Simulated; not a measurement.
## The Bi2Te2S quintuple layer monolayer under a gate

Aim: charge, voltage and capacitance of the Bi2Te2S quintuple layer monolayer in a field-effect set-up.

Main program and level: unnamed code; plane-wave DFT, PBE-D3(BJ), built-in PAW.

## Step 1: The structure

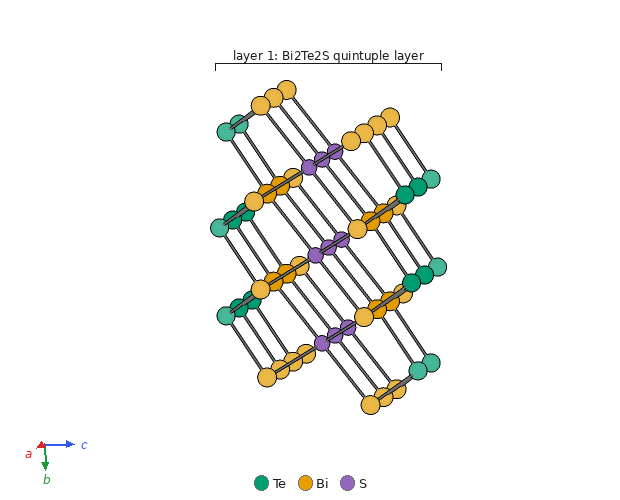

The starting structure, seen from the side, with the c axis across the page (tellurium teal, bismuth orange, sulfur purple). 2×2×1 cells are drawn. Some periodic images of atoms are drawn too.

The cell holds 5 atoms: 2 Te, 2 Bi and 1 S. Its edges and angles: a = 4.250 Å, b = 4.250 Å, c = 45.400 Å, α = 90.0°, β = 90.0°, γ = 120.0°. Vacuum lies along c.

## Step 2: Relaxing the slab

The starting cell is a guess, so the in-plane lattice and the atoms are relaxed first, with the slab cut off from its images along the normal.

input.yaml reads:

```yaml
crystal:
  lattice:
    - [4.25, 0.0, 0.0]
    - [-2.125, 3.6806079661, 0.0]
    - [0.0, 0.0, 45.4000000022]
  atoms:
    - { symbol: Te, position: [0.3333333333, 0.6666666667, 0.4207048458] }
    - { symbol: Bi, position: [0.6666666667, 0.3333333333, 0.4570484581] }
    - { symbol: S, position: [0.0, 0.0, 0.5] }
    - { symbol: Bi, position: [0.3333333333, 0.6666666667, 0.5429515419] }
    - { symbol: Te, position: [0.6666666667, 0.3333333333, 0.5792951542] }
  periodic: [true, true, false]
kpoints:
  mp_grid: { grid: [12, 12, 1] }
hamiltonian:
  xc: pbe
  dispersion: d3bj
scf:
  occupations: { method: fermi_dirac, width: 0.05 }
  convergence: { dr2_threshold: 1.0e-09 }
relax:
  f_tol: 0.004
  max_steps: 90
  cell: {}
output:
  write_potential: true
  write_density: true
  volumetric_format: npy
```

Launch:

```
> dft run input.yaml --threads 4 --pin off --max-ram 16384MiB --backend cpu --events-out ev --progress --plain --runs-dir out
```

Numbers of over 12 decimals in the logs are rounded to 6 here.

The log of the run:

```text
Warning: relax.cell: scf.convergence.dr2_threshold = 1e-9 eV is looser than the 1.69010275792e-10 eV advised for a relaxation that steers and ends on the stress (1e-10 eV for each atom of the cell: 5, times the square of relax.cell.stress_2d_tol = 0.05 N/m over 17.2 Å (the atoms' height at the walk's start and 5 Å past either face), 2.907e-2 GPa, over a crystal's default 0.05). What an SCF threshold leaves in a stress goes as its square root, and in the free energy as the threshold itself, and one threshold admits the most on a small cell: [figures from the program's tests cut] Set scf.convergence.dr2_threshold to 1.69010275792e-10 eV or tighter. [rest of the remark cut]
Engine: dft, aarch64-unknown-linux-gnu
Pseudopotentials: kind: paw
Pseudopotential: Te, paw, valence charge 16, recommended cutoff 420 eV (normal), Te.paw
Pseudopotential: Bi, paw, valence charge 15, recommended cutoff 420 eV (normal), Bi.paw
Pseudopotential: S, paw, valence charge 6, recommended cutoff 420 eV (normal), S.paw
Functional definition: PBE
  parameter kappa = 0.804
  parameter beta = 0.066725
  exchange = pbe_x(kappa = kappa, mu = beta*pi^2/3)
  correlation = pbe_c(beta = beta)
Crystal: 5 atoms, lattice volume = 710.173 Å³
Basis set: ecut = 420 eV, 13825 PW (Γ), exchange–correlation on 60×60×640 points (8 copies of the dense FFT grid, shifted against one another)
Bands: 41, of which v1, the nominal top of the filled ones, is band 34 counted from 1 (33 counted from 0)
Symmetry: 12 space group operations
Space group: P-3m1 (ITA 164), of the structure as read, at distance tolerance 8.9e-5 Å
k-points: 19 of 144
Non-local potential: Te, projectors of the file, l = 0: 2, l = 1: 2, l = 2: 2, l = 3: 2
Non-local potential: Bi, projectors of the file, l = 0: 2, l = 1: 2, l = 2: 2, l = 3: 2
Non-local potential: S, projectors of the file, l = 0: 2, l = 1: 2, l = 2: 2
PAW form: soft (Blöchl's): semilocal exchange-correlation on the pseudo side does not see the compensation charge
PAW one-centre angular grid: Te, 590 points (default); XC on 64 Gauss nodes
PAW one-centre angular grid: Bi, 590 points (default); XC on 64 Gauss nodes
PAW one-centre angular grid: S, 110 points (default); XC on 64 Gauss nodes
Initial density: superposition of atomic densities (neutral atoms: chi_scale 0, normalization atom), corrected by the library's trained network
Initial wavefunctions: pseudopotential atomic-orbital guess
Functional: x = pbe(κ = 0.804, μ = 0.219515), c = pbe(β = 0.066725)
SCF iter   1: F=—  HF=-39657.889430 eV  |F-HF|=—  |Δ(HF+E_count)|=         —  Δρ=7.26e-4  dr2=3.40e-2  ethr=1.77e-3  ⟨swp⟩=18.7  Hψ=5354  notcnv=0
preconditioner: auto → Resta (q_TF=auto, 1.845 Å⁻¹)  ε∞=1.8  [insulator: Δε(μ)=0.935 eV  Ē_g=8.277 eV  σ=0.050 eV  W_gap=1.00  n_scr=92 (ndim 8)  ℏωp=7.4 eV  f_vac=0.751  D(μ)=0.00/eV (n_scr^D=0)  ε∞_Penn≈1.8  vacuum switching on, ρ_ref=5.0e-3 e/Å³]
SCF iter   2: F=—  HF=-39657.897270 eV  |F-HF|=—  |Δ(HF+E_count)|=   7.84e-3  Δρ=1.10e-3  dr2=8.50e-2  ethr=5.00e-5  ⟨swp⟩=4.1  Hψ=2091  notcnv=0  defer=21
SCF iter   3: F=—  HF=-39657.888712 eV  |F-HF|=—  |Δ(HF+E_count)|=   8.56e-3  Δρ=3.03e-4  dr2=2.15e-3  ethr=5.00e-5  ⟨swp⟩=2.9  Hψ=1057  notcnv=0  defer=21
SCF iter   4: F=—  HF=-39657.889077 eV  |F-HF|=—  |Δ(HF+E_count)|=   3.64e-4  Δρ=1.40e-4  dr2=1.42e-4  ethr=3.16e-6  ⟨swp⟩=3.7  Hψ=1479  notcnv=0  defer=21
SCF iter   5: F=—  HF=-39657.889431 eV  |F-HF|=—  |Δ(HF+E_count)|=   3.55e-4  Δρ=5.51e-5  dr2=1.97e-5  ethr=2.09e-7  ⟨swp⟩=3.3  Hψ=1461  notcnv=0  defer=21
SCF iter   6: F=—  HF=-39657.889505 eV  |F-HF|=—  |Δ(HF+E_count)|=   7.40e-5  Δρ=1.89e-5  dr2=4.76e-6  ethr=2.90e-8  ⟨swp⟩=3.5  Hψ=1570  notcnv=0  defer=21
SCF iter   7: F=—  HF=-39657.889283 eV  |F-HF|=—  |Δ(HF+E_count)|=   2.22e-4  Δρ=4.35e-6  dr2=1.55e-7  ethr=6.99e-9  ⟨swp⟩=3.2  Hψ=1606  notcnv=0  defer=21
SCF iter   8: F=—  HF=-39657.889284 eV  |F-HF|=—  |Δ(HF+E_count)|=   1.46e-7  Δρ=1.47e-6  dr2=2.00e-8  ethr=2.28e-10  ⟨swp⟩=3.2  Hψ=1713  notcnv=0  defer=21
SCF iter   9: F=—  HF=-39657.889284 eV  |F-HF|=—  |Δ(HF+E_count)|=   3.34e-8  Δρ=4.95e-7  dr2=2.74e-9  ethr=2.94e-11  ⟨swp⟩=3.5  Hψ=1613  notcnv=0  defer=21
SCF iter  10: F=-39657.889284 eV  HF=-39657.889284 eV  |F-HF|=3.42e-10  |Δ(HF+E_count)|=   2.49e-9  Δρ=9.35e-8  dr2=5.52e-11  ethr=1.47e-12  ⟨swp⟩=11.5  Hψ=5731  notcnv=0
SCF 1 converged in 10 iterations: F = -39657.889284 eV  dr2 = 5.52e-11
  greatest PAW one-centre occupation: 0.998 electrons in one spin orbital (limit 2), on the Te atom at site 4 (counted from 0), in its partial waves of l = 2
relax step   1: F+E_penalty+E_count = -39657.88928354 eV  Δ(F+E_penalty+E_count) = +0.000e0 eV  max|allowed force component| = 1.722e0 eV/Å  Δτ_max = 0.0000 Å  P = +0.435 N/m  Ω = 710.173 Å³  fix = [c, alpha, beta]  reactions: c +0.000 N/m  (10 SCF iters, accepted)
Crystal: 5 atoms, lattice volume = 707.611 Å³
Basis set: ecut = 420 eV, 13777 PW (Γ), exchange–correlation on 60×60×640 points (8 copies of the dense FFT grid, shifted against one another)
Initial density: handed on by an earlier stage of this run
Initial wavefunctions: those handed on with the density
iter 1 solved again at ethr=1.74e-3 eV; its pass at ethr=3.10e-3 eV (dr2=1.19e0 eV) is discarded
SCF iter   1: F=—  HF=-39658.250208 eV  |F-HF|=—  |Δ(HF+E_count)|=         —  Δρ=3.83e-3  dr2=1.19e0  ethr=1.74e-3  ⟨swp⟩=1.7  Hψ=4599  notcnv=0
preconditioner: auto → Resta (q_TF=auto, 1.846 Å⁻¹)  ε∞=1.8  [insulator: Δε(μ)=1.143 eV  Ē_g=8.129 eV  σ=0.050 eV  W_gap=1.00  n_scr=92 (ndim 8)  ℏωp=7.4 eV  f_vac=0.749  D(μ)=0.00/eV (n_scr^D=0)  ε∞_Penn≈1.8  vacuum switching on, ρ_ref=4.8e-3 e/Å³]
SCF iter   2: F=—  HF=-39658.575871 eV  |F-HF|=—  |Δ(HF+E_count)|=   3.26e-1  Δρ=8.62e-3  dr2=5.44e0  ethr=1.74e-3  ⟨swp⟩=6.2  Hψ=2034  notcnv=0  defer=5  recentre
SCF iter   3: F=—  HF=-39658.128479 eV  |F-HF|=—  |Δ(HF+E_count)|=   4.47e-1  Δρ=1.86e-3  dr2=1.44e-1  ethr=1.74e-3  ⟨swp⟩=4.1  Hψ=1421  notcnv=0  defer=18
SCF iter   4: F=—  HF=-39658.108872 eV  |F-HF|=—  |Δ(HF+E_count)|=   1.96e-2  Δρ=6.90e-4  dr2=5.05e-3  ethr=2.11e-4  ⟨swp⟩=3.4  Hψ=1281  notcnv=0  defer=18
SCF iter   5: F=—  HF=-39658.108685 eV  |F-HF|=—  |Δ(HF+E_count)|=   1.87e-4  Δρ=2.29e-4  dr2=4.22e-4  ethr=7.43e-6  ⟨swp⟩=3.2  Hψ=1274  notcnv=0  defer=18
SCF iter   6: F=—  HF=-39658.108796 eV  |F-HF|=—  |Δ(HF+E_count)|=   1.11e-4  Δρ=4.98e-5  dr2=2.53e-5  ethr=6.20e-7  ⟨swp⟩=3.2  Hψ=1692  notcnv=0  defer=18
SCF iter   7: F=—  HF=-39658.108827 eV  |F-HF|=—  |Δ(HF+E_count)|=   3.04e-5  Δρ=1.24e-5  dr2=1.34e-6  ethr=3.72e-8  ⟨swp⟩=3.1  Hψ=1664  notcnv=0  defer=18
[...]
SCF iter   4: F=—  HF=-39658.199761 eV  |F-HF|=—  |Δ(HF+E_count)|=   1.73e-3  Δρ=5.11e-4  dr2=1.04e-3  ethr=3.25e-5  ⟨swp⟩=1.8  Hψ=1046  notcnv=0  defer=3
SCF iter   5: F=—  HF=-39658.199859 eV  |F-HF|=—  |Δ(HF+E_count)|=   9.72e-5  Δρ=6.79e-5  dr2=2.73e-5  ethr=1.52e-6  ⟨swp⟩=3.1  Hψ=1367  notcnv=0  defer=4
SCF iter   6: F=—  HF=-39658.199880 eV  |F-HF|=—  |Δ(HF+E_count)|=   2.12e-5  Δρ=1.90e-5  dr2=1.76e-6  ethr=4.01e-8  ⟨swp⟩=3.6  Hψ=1729  notcnv=0  defer=4
SCF iter   7: F=—  HF=-39658.199662 eV  |F-HF|=—  |Δ(HF+E_count)|=   2.18e-4  Δρ=3.86e-6  dr2=1.19e-7  ethr=2.59e-9  ⟨swp⟩=3.2  Hψ=1708  notcnv=0  defer=4
SCF iter   8: F=—  HF=-39658.199662 eV  |F-HF|=—  |Δ(HF+E_count)|=   5.18e-8  Δρ=1.37e-6  dr2=1.27e-8  ethr=1.76e-10  ⟨swp⟩=2.7  Hψ=1556  notcnv=0  defer=4
SCF iter   9: F=—  HF=-39658.199662 eV  |F-HF|=—  |Δ(HF+E_count)|=   1.93e-8  Δρ=4.23e-7  dr2=1.23e-9  ethr=1.87e-11  ⟨swp⟩=3.9  Hψ=1718  notcnv=0  defer=4
SCF iter  10: F=-39658.199662 eV  HF=-39658.199662 eV  |F-HF|=2.18e-11  |Δ(HF+E_count)|=   3.94e-9  Δρ=8.66e-8  dr2=4.00e-11  ethr=1.47e-12  ⟨swp⟩=11.3  Hψ=5628  notcnv=0
SCF 3 converged in 10 iterations: F = -39658.199662 eV  dr2 = 4.00e-11
relax step   3: F+E_penalty+E_count = -39658.19966203 eV  Δ(F+E_penalty+E_count) = -9.106e-2 eV  max|allowed force component| = 6.636e-2 eV/Å  Δτ_max = 0.1790 Å  P = -0.413 N/m  Ω = 713.288 Å³  energy of the carried Pulay correction = -1.122e-4 eV  fix = [c, alpha, beta]  reactions: c -0.000 N/m  (10 SCF iters, accepted)
[...]
relax step   4: F+E_penalty+E_count = -39658.20491068 eV  Δ(F+E_penalty+E_count) = -5.249e-3 eV  max|allowed force component| = 1.655e-2 eV/Å  Δτ_max = 0.0399 Å  P = -0.253 N/m  Ω = 706.733 Å³  energy of the carried Pulay correction = +1.245e-4 eV  fix = [c, alpha, beta]  reactions: c -0.000 N/m  (9 SCF iters, accepted)
[...]
relax step   5: F+E_penalty+E_count = -39658.20569329 eV  Δ(F+E_penalty+E_count) = -7.826e-4 eV  max|allowed force component| = 5.601e-3 eV/Å  Δτ_max = 0.0085 Å  P = -0.051 N/m  Ω = 703.268 Å³  energy of the carried Pulay correction = +2.505e-4 eV  fix = [c, alpha, beta]  reactions: c -0.000 N/m  (7 SCF iters, accepted)
[...]
relax step   6: F+E_penalty+E_count = -39658.20573718 eV  Δ(F+E_penalty+E_count) = -4.389e-5 eV  max|allowed force component| = 4.134e-4 eV/Å  Δτ_max = 0.0009 Å  P = -0.005 N/m  Ω = 702.761 Å³  energy of the carried Pulay correction = +2.690e-4 eV  fix = [c, alpha, beta]  reactions: c -0.000 N/m  (6 SCF iters, accepted)
Initial wavefunctions: pseudopotential atomic-orbital guess (no wavefunctions were taken with the density)
iter 1 solved again at ethr=1.99e-6 eV; its pass at ethr=3.10e-3 eV (dr2=1.36e-3 eV) is discarded
SCF iter   1: F=—  HF=-39658.205689 eV  |F-HF|=—  |Δ(HF+E_count)|=         —  Δρ=5.80e-6  dr2=5.18e-8  ethr=1.99e-6  ⟨swp⟩=5.6  Hψ=8075  notcnv=0
eigensolver tolerance schedule: the retry pair's looser diagonalisation over-reported the residual by 26180.38 of it (diagonalisation noise at an unbounded share of the residual, at the tolerance the schedule requests for it); recorded, not acted on — ethr = c·dr2/N_el stays at c = 1.0e-1
preconditioner: auto → Resta (q_TF=auto, 1.849 Å⁻¹)  ε∞=1.8  [insulator: Δε(μ)=0.989 eV  Ē_g=8.339 eV  σ=0.050 eV  W_gap=1.00  n_scr=80 (ndim 8)  ℏωp=7.4 eV  f_vac=0.756  D(μ)=0.00/eV (n_scr^D=0)  ε∞_Penn≈1.8  vacuum switching on, ρ_ref=5.0e-3 e/Å³]
SCF iter   2: F=—  HF=-39658.205467 eV  |F-HF|=—  |Δ(HF+E_count)|=   2.22e-4  Δρ=2.91e-6  dr2=2.15e-8  ethr=7.62e-11  ⟨swp⟩=6.2  Hψ=3315  notcnv=0
SCF iter   3: F=—  HF=-39658.205467 eV  |F-HF|=—  |Δ(HF+E_count)|=   8.81e-9  Δρ=1.20e-6  dr2=7.59e-9  ethr=3.16e-11  ⟨swp⟩=3.4  Hψ=1444  notcnv=0
SCF iter   4: F=—  HF=-39658.205467 eV  |F-HF|=—  |Δ(HF+E_count)|=   3.83e-9  Δρ=6.13e-7  dr2=2.00e-8  ethr=1.12e-11  ⟨swp⟩=3.1  Hψ=1512  notcnv=0  recentre
SCF iter   5: F=—  HF=-39658.205467 eV  |F-HF|=—  |Δ(HF+E_count)|=   1.78e-9  Δρ=3.14e-7  dr2=1.78e-9  ethr=1.12e-11  ⟨swp⟩=2.3  Hψ=977  notcnv=0
SCF iter   6: F=-39658.205467 eV  HF=-39658.205467 eV  |F-HF|=8.73e-11  |Δ(HF+E_count)|=  2.18e-11  Δρ=7.47e-8  dr2=1.64e-11  ethr=1.47e-12  ⟨swp⟩=17.5  Hψ=6142  notcnv=0
SCF 7 converged in 6 iterations: F = -39658.205467 eV  dr2 = 1.64e-11
relax step   7: F+E_penalty+E_count = -39658.20546674 eV  Δ(F+E_penalty+E_count) = +2.704e-4 eV  max|allowed force component| = 4.303e-4 eV/Å  Δτ_max = 0.0000 Å  P = -0.005 N/m  Ω = 702.761 Å³  fix = [c, alpha, beta]  reactions: c -0.000 N/m  stress off target by 4.64e-3 N/m on what of the cell is left free  SCF on the basis re-selected at this cell (its energy is not comparable with the rows above)  (6 SCF iters)
basis re-selected at this cell: Δ(F+E_penalty+E_count) = +2.704e-4 eV, ΔP = +0.000 N/m vs the last step (what re-selecting the basis moved, of the pressure what is left beyond the Pulay correction that the steps carried, after the strain that the cell walked since its last selection, with what the two solves' SCF thresholds leave and, on support functions, any second-order correction that the steps lacked; it is no m [...]
SCF converged after 6 iterations
Free energy (F): -39658.205467 eV
Harris-Foulkes:  -39658.205467 eV  (|F-HF|=8.73e-11)
Internal energy: -39658.205464 eV  (E = F + TS)
E sigma→0 (E₀):  -39658.205465 eV
Entropy (-TS):   -0.000003 eV (-0.001 meV/atom)
Fermi energy:    -4.841375 eV
--- Per-component energies (eV) ---
  E_band       = -1677.167746
  E_kinetic    = 1069.268528
  E_local      = -227741.135076  (includes V_loc(G=0)·N_el)
  E_nonlocal   = 531.484764
  E_hartree    = 113192.155785
  E_xc         = -649.048029
  E_vxc        = -584.683062  (∫ρ·V_xc dr)
  E_paw        = -31250.330402  (= ΣΔE_a)
  E_vpaw       = -1336.413072  (= ΣTr[D̂ρ^β])
  E_aug_tail   = -0.001252  (compensation charges beyond the density's cutoff)
  E_ewald      = 105191.109514
  E_disp       = -1.709296  (pairwise vdW)
  E_smearing   = -0.000003  (= −TS)
  E_closure    = -0.000000  (closes the sum)
  Σ components = -39658.205467   (vs F -39658.205467, Δ=0.00e0)
--- Forces (eV/Å), atoms counted from 1 ---
  atom   1  Te    -0.00000000     0.00000000     0.00037003
  atom   2  Bi     0.00000000     0.00000000     0.00043031
  atom   3  S      0.00000000     0.00000000     0.00000000
  atom   4  Bi     0.00000000    -0.00000000    -0.00043031
  atom   5  Te    -0.00000000    -0.00000000    -0.00037003
  max |Σ_I F_I| component: 1.16e-18 eV/Å
--- 2D stress c σ (N/m, compression-positive) ---
       -0.004642      -0.000000      -0.000000
       -0.000000      -0.004642      -0.000000
       -0.000000      -0.000000      -0.000000
  P = ½ c Tr σ = -0.0046 N/m
--- Band table (eV; the first three rows and the last of 19) ---
  k-point 0: bands = [... 30 lower, -5.9277, -5.8078, -5.6521, -5.6521, -4.4077, -3.5540, -3.5540, -2.7891, ... 3 higher]
  k-point 1: bands = [... 30 lower, -6.1008, -6.0118, -5.7034, -5.3966, -4.0008, -3.5248, -3.4309, -2.6506, ... 3 higher]
  k-point 2: bands = [... 30 lower, -6.2646, -5.8349, -5.7949, -5.6637, -3.7915, -3.1542, -2.9638, -2.4978, ... 3 higher]
  k-point 18: bands = [... 30 lower, -7.5550, -6.7906, -5.8972, -5.8972, -3.4076, -2.2459, -2.2459, -1.6816, ... 3 higher]
  the weakly bound empty levels are not read free of the cell's end (no_gap_told)
--- Relaxed structure (6 steps of the walk, 6 accepted, 1 SCFs on fresh bases) ---
  F+E_penalty+E_count = -39658.20546674 eV   max|allowed force component| = 4.303e-4 eV/Å   (the final SCF, on the basis selected at the relaxed cell)
  cell:  # Å, volume = 702.7608 Å³
    - [4.227762, 0, 0]
    - [-2.113881, 3.661349, 0]
    - [0, 0, 45.4000000022]
  atoms:
    - { symbol: Te, position: [0.333333, 0.666667, 0.422214] }
    - { symbol: Bi, position: [0.666667, 0.333333, 0.461823] }
    - { symbol: S, position: [0, 0, 0.500000] }
    - { symbol: Bi, position: [0.333333, 0.666667, 0.538177] }
    - { symbol: Te, position: [0.666667, 0.333333, 0.577786] }
```

It took 59 s on 4 threads of Arm Neoverse V2, shared host; peak memory 1.5 GiB.

Step by step:

| step | energy less that of the first step (eV) | largest force component (eV/Å) | volume (Å³) |
| --- | --- | --- | --- |
| 1 | 0.0000 | 1.7222 | 710.17 |
| 2 | -0.2193 | 0.7676 | 707.61 |
| 3 | -0.3104 | 0.0664 | 713.29 |
| 4 | -0.3156 | 0.0165 | 706.73 |
| 5 | -0.3164 | 0.0056 | 703.27 |
| 6 | -0.3165 | 0.0004 | 702.76 |
| 7* | -0.3162 | 0.0004 | 702.76 |

Relaxation steps marked * repeat the geometry before them on a plane-wave basis chosen anew for their cell, so energy and pressure can jump there.

Forces are held to the 12 operations that the run works with; a distortion that breaks them can't arise in this run.

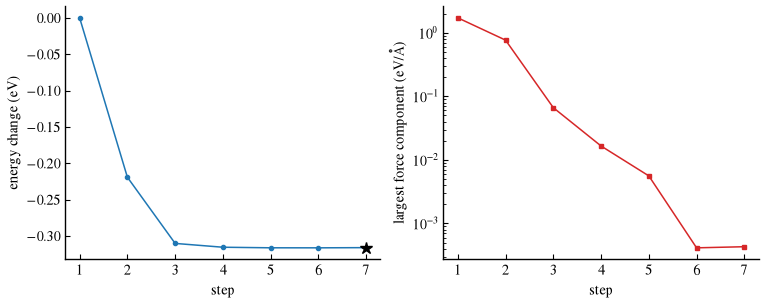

Energy and largest force along the relaxation. Stars mark steps on a basis chosen anew.

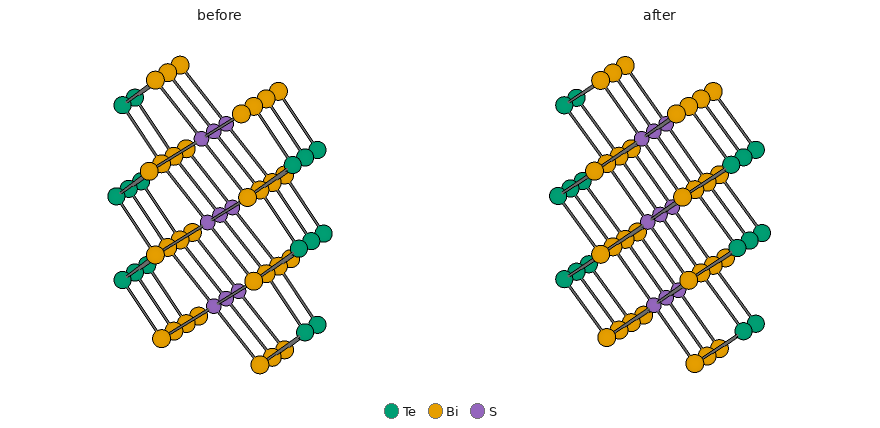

Before and after, at one scale.

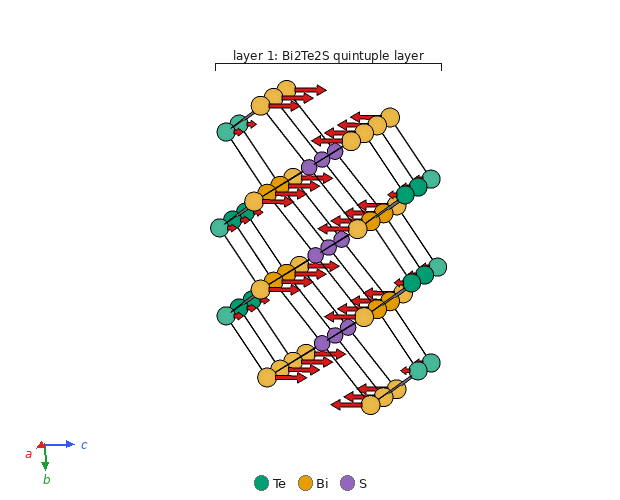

Displacements in the relaxation, exaggerated, measured against the changing cell; the longest in the cell stands for 0.22 Å. 2×2×1 cells are drawn. Some periodic images of atoms are drawn too.

| cell as run | before | after | change |
| --- | --- | --- | --- |
| a (Å) | 4.250 | 4.228 | -0.5 % |
| b (Å) | 4.250 | 4.228 | -0.5 % |

The atoms that moved most (Å, along periodic axes as changes of fractional coordinates times the final cell, across vacuum about the mean position):

| atom | dx | dy | dz | length |
| --- | --- | --- | --- | --- |
| Bi4 | 0.000 | 0.000 | -0.217 | 0.217 |
| Bi2 | 0.000 | 0.000 | 0.217 | 0.217 |
| Te5 | 0.000 | 0.000 | -0.069 | 0.069 |
| Te1 | 0.000 | 0.000 | 0.069 | 0.069 |

Final coordinates:

```xyz
5
Lattice="4.2278 0.0000 0.0000 -2.1139 3.6613 0.0000 0.0000 0.0000 45.4000" Properties=species:S:1:pos:R:3
Te    0.0000    2.4409   19.1685
Bi    2.1139    1.2204   20.9668
S     0.0000    0.0000   22.7000
Bi    0.0000    2.4409   24.4332
Te    2.1139    1.2204   26.2315
```

The lattice constant a goes from 4.250 to 4.228 Å.

[end of part 1 of 4]

[Logs are printed without paths, hosts, clocks, repeated set-up lines and the standing remarks that a program may print on its own settings, such as how far it seeks lower states.]

[Hosts, paths, dates, database ids (printed as entryN), source tags and the programs' standing remarks are cut or masked in the printed files.]

[Maps of the electrostatic potential energy from the program leave out the sawtooth potential of an applied field or a dipole correction, so their vacuum need not be flat; planar profiles and work functions include it.]
